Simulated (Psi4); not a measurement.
# C3H2F4 (2,3,3,3-tetrafluoropropene): a chain of runs, part 2 of 2

Psi4 1.11. Earlier steps stand in the parts before.

## Step 5: The doublet anion: the energy at UPBE/def2-SVPD (density fitting) (run 4)

File c3h2f4.py:

```python
import psi4

psi4.set_memory('1600 MB')
psi4.set_num_threads(1)
psi4.core.set_output_file('output.dat', False)

molecule = psi4.geometry("""
-1 2
C
C 1 1.335289
F 2 1.34773 1 122.79144
C 2 1.516286 1 126.15611 3 179.99398
F 4 1.356689 2 111.04535 1 -120.31137
F 4 1.351947 5 108.08851 2 -122.13084
F 4 1.356634 6 108.09157 5 115.82584
H 1 1.096522 2 120.49796 3 -0.001
H 1 1.095084 8 119.74713 2 -179.99863
symmetry c1
""")

psi4.set_options({
    'reference': 'uks',
})

E = psi4.energy('pbe/def2-SVPD')
print(f'pbe/def2-SVPD energy: {E:.10f} Eh')
```

On the command line:

```sh
$ python c3h2f4.py
```

output.dat:

```text
[...]
  Running in c1 symmetry.
[...]
  Nuclear repulsion =  329.773646530792519
[...]
  Multiplicity = 2
[...]
  Nalpha       = 29
  Nbeta        = 28
[...]
    Number of basis functions: 168
[...]
   @DF-UKS iter   1:  -513.45411746942909    2.84513e-01   5.88387e-03 DIIS/ADIIS
[...]
   @DF-UKS iter  17:  -513.96510400060015   -5.32966e-08   5.75302e-07 DIIS
[...]
   @S^2 Observed:                7.517154711E-01
[...]
    Orbital Energies [Eh]
    ---------------------
    Alpha Occupied:
       1A    -24.131461     2A    -24.121038     3A    -24.120980
       4A    -24.087764     5A     -9.938196     6A     -9.738170
       7A     -9.664900     8A     -1.012673     9A     -0.931669
      10A     -0.924466    11A     -0.911392    12A     -0.502016
      13A     -0.440885    14A     -0.371148    15A     -0.354516
      16A     -0.353824    17A     -0.311552    18A     -0.235470
      19A     -0.232125    20A     -0.220138    21A     -0.214909
      22A     -0.203848    23A     -0.198639    24A     -0.187534
      25A     -0.175879    26A     -0.147639    27A     -0.117278
      28A     -0.028774    29A      0.151796
    Alpha Virtual:
[...]
  @DF-UKS Final Energy:  -513.96510400060015
   => Energetics <=
    Nuclear Repulsion Energy =            329.7736465307925187
    One-Electron Energy =               -1378.2739283124687972
    Two-Electron Energy =                 592.9986756307400810
    DFT Exchange-Correlation Energy =     -58.4634978496639803
    Empirical Dispersion Energy =           0.0000000000000000
    VV10 Nonlocal Energy =                  0.0000000000000000
    Total Energy =                       -513.9651040006001494
[...]
 Multipole Moments:
 ------------------------------------------------------------------------------------
     Multipole            Electronic (a.u.)      Nuclear  (a.u.)        Total (a.u.)
 ------------------------------------------------------------------------------------
 L = 1.  Multiply by 2.5417464519 to convert [e a0] to [Debye]
 Dipole X            :         -0.0005233           -0.0004088           -0.0009321
 Dipole Y            :          2.7899645           -2.0752933            0.7146713
 Dipole Z            :          7.4024008           -6.3765176            1.0258832
 Magnitude           :                                                    1.2502768
[...]
```

Standard output:

```text
pbe/def2-SVPD energy: -513.9651040006 Eh
```

It took 33 s on 1 thread of Intel Xeon 6975P-C (Granite Rapids), shared host; peak memory 1.2 GiB.

## Step 6: The doublet anion: a structure relaxation at UPBE/def2-SVPD (density fitting) (run 5)

File c3h2f4.inp:

```
memory 1600 MB

molecule {
  -1 2
  C
  C 1 1.335289
  F 2 1.34773 1 122.79144
  C 2 1.516286 1 126.15611 3 179.99398
  F 4 1.356689 2 111.04535 1 -120.31137
  F 4 1.351947 5 108.08851 2 -122.13084
  F 4 1.356634 6 108.09157 5 115.82584
  H 1 1.096522 2 120.49796 3 -0.001
  H 1 1.095084 8 119.74713 2 -179.99863
  symmetry c1
}

set {
  basis def2-SVPD
  reference uks
  geom_maxiter 50
}

optimize('pbe')
```

On the command line:

```sh
$ psi4 -i c3h2f4.inp -o c3h2f4.out -n 1
```

c3h2f4.out (excerpt; [...] marks lines left out):

```text
[...]
  Running in c1 symmetry.
[...]
  Nuclear repulsion =  329.773646530792519
[...]
  Multiplicity = 2
[...]
  Nalpha       = 29
  Nbeta        = 28
[...]
    Number of basis functions: 168
[...]
   @DF-UKS iter   1:  -513.45411746942909    2.84513e-01   5.88387e-03 ADIIS/DIIS
[...]
   @DF-UKS iter   9:  -513.99155414623090   -3.97904e-12   4.57288e-09 DIIS
[...]
   @S^2 Observed:                7.520072313E-01
[...]
  @DF-UKS Final Energy:  -513.99155414623090
   => Energetics <=
    Nuclear Repulsion Energy =            320.4172564779770482
    One-Electron Energy =               -1360.2413668672224958
    Two-Electron Energy =                 584.1781715635062255
    DFT Exchange-Correlation Energy =     -58.3456153204915537
    Empirical Dispersion Energy =           0.0000000000000000
    VV10 Nonlocal Energy =                  0.0000000000000000
    Total Energy =                       -513.9915541462308965
[...]
 Multipole Moments:
[...]
  -Total Gradient:
     Atom            X                  Y                   Z
    ------   -----------------  -----------------  -----------------
       1        0.000007326354    -0.000056440683    -0.000003431918
       2       -0.000122787456     0.000183454420     0.000193667903
       3        0.000085731874     0.000012072232     0.000031938170
       4       -0.000140328314     0.000035860461    -0.000172349287
       5       -0.000021171555     0.000156853752     0.000077211125
       6        0.000121712894     0.000019702999     0.000032385821
       7        0.000088667978     0.000051305368    -0.000043728450
       8       -0.000023475829     0.000028656302     0.000036068059
       9        0.000010182425     0.000021587305    -0.000006472426
[...]
    Final optimized geometry and variables:
    Molecular point group: c1
    Full point group: C1
    Geometry (in Angstrom), charge = -1, multiplicity = 2:
    C
    C             1    1.413375
    F             2    1.402118      1  117.516507
    C             2    1.419655      1  130.051753      3  179.942782
    F             4    1.469505      2  117.052915      1 -123.073521
    F             4    1.364154      5  105.362890      2 -126.900859
    F             4    1.468818      6  105.417250      5  101.654877
    H             1    1.096047      2  119.551741      3   -0.060732
    H             1    1.095158      8  119.715728      2  179.963535
    Psi4 run time: 0:02:38.65
[...]
```

On the terminal:

```text
Optimizer: Optimization complete!
```

Run time: 2.7 min. Hardware: 1 thread of Intel Xeon 6975P-C (Granite Rapids), shared host; peak memory 1.3 GiB.

The path in brief:

| step | energy from the first frame kept (eV) | largest force (eV/Å) |
| --- | --- | --- |
| 0 | 0.0000 | 5.5538 |
| 1 | -0.5689 | 2.5754 |
| 2 | -0.6873 | 0.8797 |
| 3 | -0.7104 | 0.5360 |
| 4 | -0.7178 | 0.2804 |
| 5 | -0.7192 | 0.1282 |
| 6 | -0.7197 | 0.0489 |
| 7 | -0.7197 | 0.0158 |
| 8 | -0.7197 | 0.0151 |

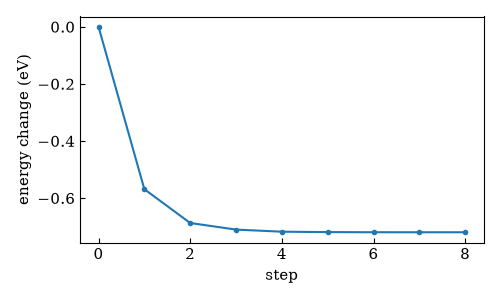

Energy along the run.

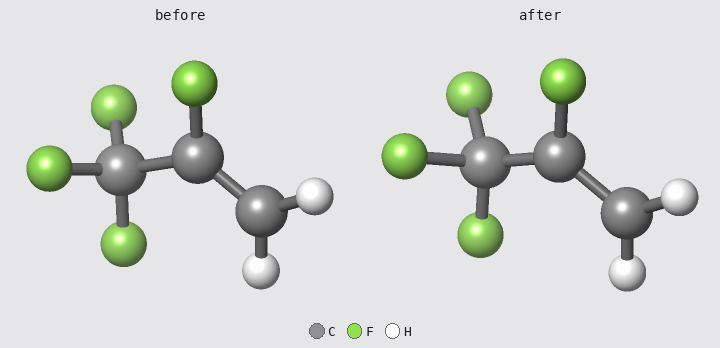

Before and after, at one scale.

After the run. Bond lengths: C1–C2 1.413 Å, C2–F3 1.402 Å, C2–C4 1.420 Å, C4–F5 1.470 Å, C4–F6 1.364 Å, C4–F7 1.469 Å, C1–H8 1.096 Å, C1–H9 1.095 Å. Some angles: C1–C2–F3 117.5°, C1–C2–C4 130.1°, F3–C2–C4 112.4°, C2–C4–F5 117.1°, C2–C4–F6 113.3°, C2–C4–F7 117.0°, F5–C4–F6 105.4°, F5–C4–F7 96.7°, F6–C4–F7 105.4°, C2–C1–H8 119.6°.

## Step 7: Summary of results

This closing draws on all 2 parts.

| quantity | value |
| --- | --- |
| run 1, PBE/def2-SVPD: total energy at the end | -514.00536 Eh |
| run 1, PBE/def2-SVPD: dipole moment | 2.20 D |
| run 1, PBE/def2-SVPD: HOMO energy | -7.37 eV |
| run 1, PBE/def2-SVPD: LUMO energy | -2.09 eV |
| run 1, PBE/def2-SVPD: HOMO–LUMO gap | 5.28 eV |
| doublet cation, run 2: total energy | -513.60192 Eh |
| doublet cation, run 2: HOMO energy (highest over α and β) | -15.39 eV |
| doublet cation, run 2: LUMO energy (lowest over α and β) | -14.51 eV |
| doublet cation, run 2: ⟨S²⟩ | 0.752 |
| doublet cation, run 3: total energy at the end | -513.61482 Eh |
| doublet cation, run 3: HOMO energy (highest over α and β) | -15.23 eV |
| doublet cation, run 3: LUMO energy (lowest over α and β) | -13.77 eV |
| doublet cation, run 3: ⟨S²⟩ | 0.752 |
| doublet anion, run 4: total energy | -513.96510 Eh |
| doublet anion, run 4: HOMO energy (highest over α and β) | 4.13 eV |
| doublet anion, run 4: LUMO energy (lowest over α and β) | 4.16 eV |
| doublet anion, run 4: ⟨S²⟩ | 0.752 |
| doublet anion, run 5: total energy at the end | -513.99155 Eh |
| doublet anion, run 5: HOMO energy (highest over α and β) | 2.64 eV |
| doublet anion, run 5: LUMO energy (lowest over α and β) | 3.53 eV |
| doublet anion, run 5: ⟨S²⟩ | 0.752 |
| adiabatic electron affinity (to the doublet anion, no zero-point term) | -0.376 eV |
| adiabatic ionisation energy (to the doublet cation, no zero-point term) | 10.627 eV |

**Reading.** The adiabatic electron affinity (to the doublet anion, no zero-point term) is −0.38 eV (−36.3 kJ/mol). A negative value puts this state of the anion above the relaxed parent: the electron is not bound at this level, and such a value depends on the basis. The adiabatic ionisation energy (to the doublet cation, no zero-point term) is 10.63 eV (245 kcal/mol). The optimisation (run 1, PBE/def2-SVPD) took 4 steps and changed the energy by -0.062 eV. The optimisation (doublet cation, run 3) took 5 steps and changed the energy by -0.351 eV. The HOMO (doublet anion, run 4) lies at positive energy, 4.13 eV, as semi-local functionals often give for anions; only total energies tell whether the electron is bound.
